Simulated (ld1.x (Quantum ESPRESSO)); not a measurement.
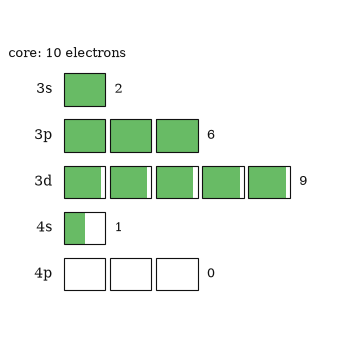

The valence shells of the reference configuration: a box for each of the 2l + 1 orbitals, shaded by the share of the shell that is filled, with the electron count at the right.

Pseudopotential generation: Ni (part 1 of 2)

System: nickel (Ni, Z = 28), core [Ne], reference valence 3s2 3p6 3d9 4s1 4p0, valence charge 18.
Method: PAW potential, PBE, fully relativistic, made with ld1.x (Quantum ESPRESSO) 7.5.

### Log
```
     Program LD1 v.7.5
     --------------------------- All-electron run ----------------------------

     Ni
     dirac relativistic calculation

     atomic number is 28.00
     dft =PBE   lsd =0 sic =0 latt =0  beta=0.20 tr2=1.0E-14
     Exchange-correlation= PBE
                           (   1   4   3   4   0   0   0)
     mesh =1195 r(mesh) =  98.77016 a.u. xmin = -7.00 dx = 0.01250
     1 Ry =  13.60569312 eV, c = 137.03599908

     n l j   nl                  e(Ry)          e(Ha)          e(eV)
     Spin orbit split results
     1 0 0.5 1S 1( 2.00)      -603.0755      -301.5377     -8205.2598
     2 0 0.5 2S 1( 2.00)       -71.7322       -35.8661      -975.9667
     2 1 0.5 2P 1( 2.00)       -62.5195       -31.2598      -850.6216
     2 1 1.5 2P 1( 4.00)       -61.2341       -30.6171      -833.1325
     3 0 0.5 3S 1( 2.00)        -7.7895        -3.8947      -105.9811
     3 1 0.5 3P 1( 2.00)        -4.9919        -2.4959       -67.9181
     3 1 1.5 3P 1( 4.00)        -4.8316        -2.4158       -65.7374
     3 2 1.5 3D 1( 3.60)        -0.3511        -0.1756        -4.7772
     3 2 2.5 3D 1( 5.40)        -0.3351        -0.1675        -4.5590
     4 0 0.5 4S 1( 1.00)        -0.3302        -0.1651        -4.4924
     4 1 0.5 4P 1( 0.00)        -0.0570        -0.0285        -0.7753
     4 1 1.5 4P 1( 0.00)        -0.0546        -0.0273        -0.7423
     Averaged results
     1 0     1S 1( 2.00)      -603.0755      -301.5377     -8205.2598
     2 0     2S 1( 2.00)       -71.7322       -35.8661      -975.9667
     2 1     2P 1( 6.00)       -61.6626       -30.8313      -838.9622
     3 0     3S 1( 2.00)        -7.7895        -3.8947      -105.9811
     3 1     3P 1( 6.00)        -4.8850        -2.4425       -66.4643
     3 2     3D 1( 9.00)        -0.3415        -0.1707        -4.6463
     4 0     4S 1( 1.00)        -0.3302        -0.1651        -4.4924
     4 1     4P 1( 0.00)        -0.0554        -0.0277        -0.7533

     final scf error:  6.5E-15 reached in  30 iterations

     Etot =   -3041.278596 Ry,   -1520.639298 Ha,  -41378.703279 eV

     Ekin =    3090.390400 Ry,    1545.195200 Ha,   42046.903409 eV
     Encl =   -7315.996902 Ry,   -3657.998451 Ha,  -99539.208743 eV
     Eh   =    1311.334331 Ry,     655.667165 Ha,   17841.612487 eV
     Exc  =    -127.006424 Ry,     -63.503212 Ha,   -1728.010432 eV

     normalization and overlap integrals

     s(1S/1S) =  1.000000  <r> =   0.0541  <r2> =    0.0039  r(max) =   0.0353
     s(2S/2S) =  1.000000  <r> =   0.2447  <r2> =    0.0707  r(max) =   0.2055
     s(2P/2P) =  1.000000  <r> =   0.2131  <r2> =    0.0558  r(max) =   0.1641
     s(2P/2P) =  1.000000  <r> =   0.2163  <r2> =    0.0574  r(max) =   0.1662
     s(3S/3S) =  1.000000  <r> =   0.7429  <r2> =    0.6384  r(max) =   0.6410
     s(3P/3P) =  1.000000  <r> =   0.7771  <r2> =    0.7149  r(max) =   0.6410
     s(3P/3P) =  1.000000  <r> =   0.7875  <r2> =    0.7344  r(max) =   0.6491
     s(3D/3D) =  1.000000  <r> =   1.1041  <r2> =    1.7471  r(max) =   0.6331
     s(3D/3D) =  1.000000  <r> =   1.1167  <r2> =    1.7943  r(max) =   0.6410
     s(4S/4S) =  1.000000  <r> =   3.0184  <r2> =   10.7686  r(max) =   2.3521
     s(4P/4P) =  1.000000  <r> =   5.1103  <r2> =   32.3334  r(max) =   3.6430
     s(4P/4P) =  1.000000  <r> =   5.1944  <r2> =   33.4013  r(max) =   3.6888

     ------------------------ End of All-electron run ------------------------

     --------------------- Generating PAW atomic setup --------------------

      Generating local potential from pseudized AE potential:
      Matching radius rcloc =   0.9500

      Local pseudo, rcloc= 0.944 Estimated cut-off energy=    28.01 Ry

      Computing core charge for nlcc:

       r > 0.85 : true rho core
      Core charge pseudized with two Bessel functions
      Integrated core pseudo-charge :   0.12

     Fully relativistic calculation: |psi|^2

     Wfc 3S LC norm =  0.99958288 SC norm =  0.00041707 missing  0.00000005
     Speed at rcutus      0.728 a.u.,  v/c =  0.005312,  (v/c)^2 = -0.00002822

     Wfc 4S LC norm =  0.99997173 SC norm =  0.00002515 missing  0.00000312
     Speed at rcutus      0.618 a.u.,  v/c =  0.004506,  (v/c)^2 =  0.00002031

     Wfc 3P LC norm =  0.99962863 SC norm =  0.00037131 missing  0.00000006
     Speed at rcutus      0.592 a.u.,  v/c =  0.004322,  (v/c)^2 = -0.00001868

     Wfc 3P LC norm =  0.99963645 SC norm =  0.00036335 missing  0.00000020
     Speed at rcutus      0.551 a.u.,  v/c =  0.004023,  (v/c)^2 = -0.00001619

     Wfc 4P LC norm =  0.99999055 SC norm =  0.00000843 missing  0.00000102
     Speed at rcutus      0.165 a.u.,  v/c =  0.001206,  (v/c)^2 =  0.00000145

     Wfc 4P LC norm =  0.99999088 SC norm =  0.00000600 missing  0.00000312
     Speed at rcutus      0.150 a.u.,  v/c =  0.001093,  (v/c)^2 =  0.00000120

     Wfc 3D LC norm =  0.99977847 SC norm =  0.00022152 missing  0.00000001
     Speed at rcutus      0.509 a.u.,  v/c =  0.003713,  (v/c)^2 =  0.00001378

     Wfc 3D LC norm =  0.99978128 SC norm =  0.00021546 missing  0.00000326
     Speed at rcutus      0.516 a.u.,  v/c =  0.003763,  (v/c)^2 =  0.00001416
      Wfc-us  3S rcutus= 1.445  Estimated cut-off energy=    26.85 Ry
      Wfc-us  4S rcutus= 1.445  Estimated cut-off energy=    55.40 Ry
      Wfc-us  3P rcutus= 1.213  Estimated cut-off energy=    56.74 Ry
      Wfc-us  3P rcutus= 1.213  Estimated cut-off energy=    56.61 Ry
      Wfc-us  4P rcutus= 1.213  Estimated cut-off energy=   103.52 Ry
      Wfc-us  4P rcutus= 1.213  Estimated cut-off energy=   102.58 Ry
      Wfc-us  3D rcutus= 1.764  Estimated cut-off energy=    37.48 Ry
      Wfc-us  3D rcutus= 1.764  Estimated cut-off energy=    37.45 Ry
      Wfc-us  3D rcutus= 1.764  Estimated cut-off energy=    34.60 Ry
      Wfc-us  3D rcutus= 1.764  Estimated cut-off energy=    34.57 Ry

     Required augmentation: PSQ   radius:    1.750000

     Q pseudized with Bessel functions
     Expected ecutrho=     363.6944 due to l1=  1   l2=  2

     Estimated PAW energy = -428.836100 Ryd

     The PAW screened D coefficients
     4.50619     6.00051     0.00000     0.00000     0.00000     0.00000
     0.00000     0.00000     0.00000     0.00000
     6.00051     3.60426     0.00000     0.00000     0.00000     0.00000
     0.00000     0.00000     0.00000     0.00000
     0.00000     0.00000    -0.84553     0.00000     0.28670     0.00000
     0.00000     0.00000     0.00000     0.00000
     0.00000     0.00000     0.00000    -0.62276     0.00000     0.27002
     0.00000     0.00000     0.00000     0.00000
     0.00000     0.00000     0.28670     0.00000     0.03197     0.00000
     0.00000     0.00000     0.00000     0.00000
     0.00000     0.00000     0.00000     0.27002     0.00000     0.03234
     0.00000     0.00000     0.00000     0.00000
     0.00000     0.00000     0.00000     0.00000     0.00000     0.00000
    -0.85725     0.00000     0.26004     0.00000
     0.00000     0.00000     0.00000     0.00000     0.00000     0.00000
     0.00000    -0.84224     0.00000     0.25838
     0.00000     0.00000     0.00000     0.00000     0.00000     0.00000
     0.26004     0.00000     0.67002     0.00000
     0.00000     0.00000     0.00000     0.00000     0.00000     0.00000
     0.00000     0.25838     0.00000     0.67270

     The PAW descreened D coefficients (US)
     7.46336     1.23609     0.00000     0.00000     0.00000     0.00000
     0.00000     0.00000     0.00000     0.00000
     1.23609    -1.46239     0.00000     0.00000     0.00000     0.00000
     0.00000     0.00000     0.00000     0.00000
     0.00000     0.00000     5.08034     0.00000     0.03557     0.00000
     0.00000     0.00000     0.00000     0.00000
     0.00000     0.00000     0.00000     4.86903     0.00000     0.10297
     0.00000     0.00000     0.00000     0.00000
     0.00000     0.00000     0.03557     0.00000    -0.25180     0.00000
     0.00000     0.00000     0.00000     0.00000
     0.00000     0.00000     0.00000     0.10297     0.00000    -0.20210
     0.00000     0.00000     0.00000     0.00000
     0.00000     0.00000     0.00000     0.00000     0.00000     0.00000
     9.13651     0.00000     5.68064     0.00000
     0.00000     0.00000     0.00000     0.00000     0.00000     0.00000
     0.00000     9.02501     0.00000     5.67397
     0.00000     0.00000     0.00000     0.00000     0.00000     0.00000
     5.68064     0.00000     3.51051     0.00000
     0.00000     0.00000     0.00000     0.00000     0.00000     0.00000
     0.00000     5.67397     0.00000     3.54316

     ------------------- End of pseudopotential generation -------------------

     --------------------------- All-electron run ----------------------------

     Ni
     dirac relativistic calculation

     atomic number is 28.00
     dft = SLA  PW   PBX  PBC   lsd =0 sic =0 latt =0  beta=0.20 tr2=1.0E-14
     Exchange-correlation=  SLA  PW   PBX  PBC
                           (   1   4   3   4   0   0   0)
     mesh =1195 r(mesh) =  98.77016 a.u. xmin = -7.00 dx = 0.01250
     1 Ry =  13.60569312 eV, c = 137.03599908

     n l j   nl                  e(Ry)          e(Ha)          e(eV)
     Spin orbit split results
     1 0 0.5 1S 1( 2.00)      -603.0755      -301.5377     -8205.2598
     2 0 0.5 2S 1( 2.00)       -71.7322       -35.8661      -975.9667
     2 1 0.5 2P 1( 2.00)       -62.5195       -31.2598      -850.6216
     2 1 1.5 2P 1( 4.00)       -61.2341       -30.6171      -833.1325
     3 0 0.5 3S 1( 2.00)        -7.7895        -3.8947      -105.9811
     3 1 0.5 3P 1( 2.00)        -4.9919        -2.4959       -67.9181
     3 1 1.5 3P 1( 4.00)        -4.8316        -2.4158       -65.7374
     3 2 1.5 3D 1( 3.60)        -0.3511        -0.1756        -4.7772
     3 2 2.5 3D 1( 5.40)        -0.3351        -0.1675        -4.5590
     4 0 0.5 4S 1( 1.00)        -0.3302        -0.1651        -4.4924
     4 1 0.5 4P 1( 0.00)        -0.0570        -0.0285        -0.7753
     4 1 1.5 4P 1( 0.00)        -0.0546        -0.0273        -0.7423
     Averaged results
     1 0     1S 1( 2.00)      -603.0755      -301.5377     -8205.2598
     2 0     2S 1( 2.00)       -71.7322       -35.8661      -975.9667
     2 1     2P 1( 6.00)       -61.6626       -30.8313      -838.9622
     3 0     3S 1( 2.00)        -7.7895        -3.8947      -105.9811
     3 1     3P 1( 6.00)        -4.8850        -2.4425       -66.4643
     3 2     3D 1( 9.00)        -0.3415        -0.1707        -4.6463
     4 0     4S 1( 1.00)        -0.3302        -0.1651        -4.4924
     4 1     4P 1( 0.00)        -0.0554        -0.0277        -0.7533

     final scf error:  6.5E-15 reached in  30 iterations

     Etot =   -3041.278596 Ry,   -1520.639298 Ha,  -41378.703279 eV

     Ekin =    3090.390400 Ry,    1545.195200 Ha,   42046.903409 eV
     Encl =   -7315.996902 Ry,   -3657.998451 Ha,  -99539.208743 eV
     Eh   =    1311.334331 Ry,     655.667165 Ha,   17841.612487 eV
     Exc  =    -127.006424 Ry,     -63.503212 Ha,   -1728.010432 eV

     normalization and overlap integrals

     s(1S/1S) =  1.000000  <r> =   0.0541  <r2> =    0.0039  r(max) =   0.0353
     s(2S/2S) =  1.000000  <r> =   0.2447  <r2> =    0.0707  r(max) =   0.2055
     s(2P/2P) =  1.000000  <r> =   0.2131  <r2> =    0.0558  r(max) =   0.1641
     s(2P/2P) =  1.000000  <r> =   0.2163  <r2> =    0.0574  r(max) =   0.1662
     s(3S/3S) =  1.000000  <r> =   0.7429  <r2> =    0.6384  r(max) =   0.6410
     s(3P/3P) =  1.000000  <r> =   0.7771  <r2> =    0.7149  r(max) =   0.6410
     s(3P/3P) =  1.000000  <r> =   0.7875  <r2> =    0.7344  r(max) =   0.6491
     s(3D/3D) =  1.000000  <r> =   1.1041  <r2> =    1.7471  r(max) =   0.6331
     s(3D/3D) =  1.000000  <r> =   1.1167  <r2> =    1.7943  r(max) =   0.6410
     s(4S/4S) =  1.000000  <r> =   3.0184  <r2> =   10.7686  r(max) =   2.3521
     s(4P/4P) =  1.000000  <r> =   5.1103  <r2> =   32.3334  r(max) =   3.6430
     s(4P/4P) =  1.000000  <r> =   5.1944  <r2> =   33.4013  r(max) =   3.6888

     ------------------------ End of All-electron run ------------------------

     Computing logarithmic derivative in   1.88998
     Computing logarithmic derivative in   1.88998
     Computing the partial wave expansion
     R is outside the sphere for l=    0 j= 0.50
     R is outside the sphere for l=    0 j= 0.50
     R is outside the sphere for l=    1 j= 0.50
     R is outside the sphere for l=    1 j= 0.50
     R is outside the sphere for l=    1 j= 1.50
     R is outside the sphere for l=    1 j= 1.50
     R is outside the sphere for l=    2 j= 1.50
     R is outside the sphere for l=    2 j= 1.50
     R is outside the sphere for l=    2 j= 2.50
     R is outside the sphere for l=    2 j= 2.50

     ---------------------- Testing the pseudopotential ----------------------

     Ni
     dirac relativistic calculation

     atomic number is 28.00   valence charge is 18.00
     dft = SLA  PW   PBX  PBC   lsd =0 sic =0 latt =0  beta=0.20 tr2=1.0E-14
     mesh =1195 r(mesh) =  98.77016 xmin = -7.00 dx = 0.01250

     n l  j  nl             e AE (Ry)       e PS (Ry)    De AE-PS (Ry)
     1 0 0.5 3S   1( 2.00)       -7.78947       -7.78947       -0.00000
     2 1 0.5 3P   1( 2.00)       -4.99189       -4.99189        0.00000
     2 1 1.5 3P   1( 4.00)       -4.83161       -4.83162        0.00000
     3 2 1.5 3D   1( 3.60)       -0.35112       -0.35112        0.00000
     3 2 2.5 3D   1( 5.40)       -0.33508       -0.33508        0.00000
     2 0 0.5 4S   1( 1.00)       -0.33018       -0.33018       -0.00000
     3 1 0.5 4P   1( 0.00)       -0.05698       -0.05698       -0.00000
     3 1 1.5 4P   1( 0.00)       -0.05456       -0.05456       -0.00000

     eps = 2.1E-15  iter =  4

     Etot =   -3041.278596 Ry,   -1520.639298 Ha,  -41378.703279 eV
     Etotps =  -428.836100 Ry,    -214.418050 Ha,   -5834.612383 eV

     Ekin =     381.252305 Ry,     190.626152 Ha,    5187.201864 eV
     Encl =    -985.308871 Ry,    -492.654435 Ha,  -13405.810130 eV
     Ehrt =     302.226926 Ry,     151.113463 Ha,    4112.006806 eV
     Ecxc =    -127.006460 Ry,     -63.503230 Ha,   -1728.010923 eV
     (Ecc =      -0.118868 Ry,      -0.059434 Ha,      -1.617287 eV)

     ---------------------- End of pseudopotential test ----------------------
```

### Output of the test run (extracts)
```
     ---------------------- Testing the pseudopotential ----------------------

     Ni
     dirac relativistic calculation

     atomic number is 28.00   valence charge is 18.00
     dft =SLA  PW   PBX  PBC   lsd =0 sic =0 latt =0  beta=0.20 tr2=1.0E-14
     mesh =1195 r(mesh) =  98.77016 xmin = -7.00 dx = 0.01250

     n l  j  nl             e AE (Ry)       e PS (Ry)    De AE-PS (Ry)
     1 0 0.5 3S   1( 2.00)       -7.78947       -7.78947       -0.00000
     2 1 0.5 3P   1( 2.00)       -4.99189       -4.99189        0.00000
     2 1 1.5 3P   1( 4.00)       -4.83161       -4.83162        0.00000
     3 2 1.5 3D   1( 3.60)       -0.35112       -0.35112        0.00000
     3 2 2.5 3D   1( 5.40)       -0.33508       -0.33508        0.00000
     2 0 0.5 4S   1( 1.00)       -0.33018       -0.33018       -0.00000
     3 1 0.5 4P   1( 0.00)       -0.05698       -0.05698       -0.00000
     3 1 1.5 4P   1( 0.00)       -0.05456       -0.05456       -0.00000

     eps = 2.1E-15  iter =  4

     Etot =   -3041.278596 Ry,   -1520.639298 Ha,  -41378.703279 eV
     Etotps =  -428.836100 Ry,    -214.418050 Ha,   -5834.612383 eV

     Ekin =     381.252305 Ry,     190.626152 Ha,    5187.201864 eV
     Encl =    -985.308871 Ry,    -492.654435 Ha,  -13405.810130 eV
     Ehrt =     302.226926 Ry,     151.113463 Ha,    4112.006806 eV
     Ecxc =    -127.006460 Ry,     -63.503230 Ha,   -1728.010923 eV
     (Ecc =      -0.118868 Ry,      -0.059434 Ha,      -1.617287 eV)

     ---------------------- End of pseudopotential test ----------------------

     ---------------------- Testing the pseudopotential ----------------------

     Ni
     dirac relativistic calculation

     atomic number is 28.00   valence charge is 18.00
     dft =SLA  PW   PBX  PBC   lsd =0 sic =0 latt =0  beta=0.20 tr2=1.0E-14
     mesh =1195 r(mesh) =  98.77016 xmin = -7.00 dx = 0.01250

     n l  j  nl             e AE (Ry)       e PS (Ry)    De AE-PS (Ry)
     1 0 0.5 3S   1( 2.00)       -8.16056       -8.15993       -0.00063
     2 1 0.5 3P   1( 2.00)       -5.35457       -5.35324       -0.00132
     2 1 1.5 3P   1( 4.00)       -5.19227       -5.19100       -0.00127
     3 2 1.5 3D   1( 3.20)       -0.66278       -0.66159       -0.00119
     3 2 2.5 3D   1( 4.80)       -0.64520       -0.64404       -0.00115
     2 0 0.5 4S   1( 2.00)       -0.41469       -0.41485        0.00015
     3 1 0.5 4P   1( 0.00)       -0.09260       -0.09253       -0.00007
     3 1 1.5 4P   1( 0.00)       -0.08882       -0.08876       -0.00006

     eps = 4.4E-15  iter = 11

     Etot =   -3041.161311 Ry,   -1520.580656 Ha,  -41377.107538 eV
     Etotps =  -428.719339 Ry,    -214.359670 Ha,   -5833.023765 eV
     dEtot_ae =       0.117285 Ry
     dEtot_ps =       0.116761 Ry,   Delta E=       0.000524 Ry

     Ekin =     382.271533 Ry,     191.135767 Ha,    5201.069170 eV
     Encl =    -980.832013 Ry,    -490.416007 Ha,  -13344.899374 eV
     Ehrt =     296.419928 Ry,     148.209964 Ha,    4032.998578 eV
     Ecxc =    -126.578788 Ry,     -63.289394 Ha,   -1722.192139 eV
     (Ecc =      -0.118868 Ry,      -0.059434 Ha,      -1.617287 eV)

     ---------------------- End of pseudopotential test ----------------------

     ---------------------- Testing the pseudopotential ----------------------

     Ni
     dirac relativistic calculation

     atomic number is 28.00   valence charge is 18.00
     dft =SLA  PW   PBX  PBC   lsd =0 sic =0 latt =0  beta=0.20 tr2=1.0E-14
     mesh =1195 r(mesh) =  98.77016 xmin = -7.00 dx = 0.01250

     n l  j  nl             e AE (Ry)       e PS (Ry)    De AE-PS (Ry)
     1 0 0.5 3S   1( 2.00)       -8.82999       -8.82924       -0.00075
     2 1 0.5 3P   1( 2.00)       -6.02483       -6.02367       -0.00116
     2 1 1.5 3P   1( 4.00)       -5.86283       -5.86172       -0.00111
     3 2 1.5 3D   1( 3.20)       -1.32801       -1.32704       -0.00097
     3 2 2.5 3D   1( 4.80)       -1.31024       -1.30931       -0.00094
     2 0 0.5 4S   1( 1.00)       -0.96890       -0.96909        0.00019
     3 1 0.5 4P   1( 0.00)       -0.56228       -0.56226       -0.00001
     3 1 1.5 4P   1( 0.00)       -0.55485       -0.55482       -0.00002

     eps = 8.5E-15  iter = 11

     Etot =   -3040.476110 Ry,   -1520.238055 Ha,  -41367.784902 eV
     Etotps =  -428.033956 Ry,    -214.016978 Ha,   -5823.698647 eV
     dEtot_ae =       0.802486 Ry
     dEtot_ps =       0.802145 Ry,   Delta E=       0.000341 Ry

     Ekin =     381.307412 Ry,     190.653706 Ha,    5187.951632 eV
     Encl =    -967.952918 Ry,    -483.976459 Ha,  -13169.670354 eV
     Ehrt =     284.788826 Ry,     142.394413 Ha,    3874.749373 eV
     Ecxc =    -126.177276 Ry,     -63.088638 Ha,   -1716.729299 eV
     (Ecc =      -0.118868 Ry,      -0.059434 Ha,      -1.617287 eV)

     ---------------------- End of pseudopotential test ----------------------

     ---------------------- Testing the pseudopotential ----------------------

     Ni
     dirac relativistic calculation

     atomic number is 28.00   valence charge is 18.00
     dft =SLA  PW   PBX  PBC   lsd =0 sic =0 latt =0  beta=0.20 tr2=1.0E-14
     mesh =1195 r(mesh) =  98.77016 xmin = -7.00 dx = 0.01250

     n l  j  nl             e AE (Ry)       e PS (Ry)    De AE-PS (Ry)
     1 0 0.5 3S   1( 2.00)       -9.60745       -9.60661       -0.00084
     2 1 0.5 3P   1( 2.00)       -6.80269       -6.80181       -0.00088
     2 1 1.5 3P   1( 4.00)       -6.64093       -6.64011       -0.00082
     3 2 1.5 3D   1( 3.20)       -2.09554       -2.09490       -0.00064
     3 2 2.5 3D   1( 4.80)       -2.07751       -2.07690       -0.00062
     2 0 0.5 4S   1( 0.00)       -1.59105       -1.59123        0.00017
     3 1 0.5 4P   1( 0.00)       -1.11151       -1.11171        0.00020
     3 1 1.5 4P   1( 0.00)       -1.10035       -1.10048        0.00013

     eps = 2.0E-15  iter = 14

     Etot =   -3039.200828 Ry,   -1519.600414 Ha,  -41350.433804 eV
     Etotps =  -426.758496 Ry,    -213.379248 Ha,   -5806.345135 eV
     dEtot_ae =       2.077768 Ry
     dEtot_ps =       2.077604 Ry,   Delta E=       0.000164 Ry

     Ekin =     379.648124 Ry,     189.824062 Ha,    5165.375869 eV
     Encl =    -952.657085 Ry,    -476.328542 Ha,  -12961.559948 eV
     Ehrt =     271.996737 Ry,     135.998369 Ha,    3700.704140 eV
     Ecxc =    -125.746273 Ry,     -62.873136 Ha,   -1710.865196 eV
     (Ecc =      -0.118868 Ry,      -0.059434 Ha,      -1.617287 eV)

     ---------------------- End of pseudopotential test ----------------------
```

(Continued in part 2.) Outcome of the run: generated.

Cost: the run behind this took 2.7 s of wall time on one thread (processor not recorded).
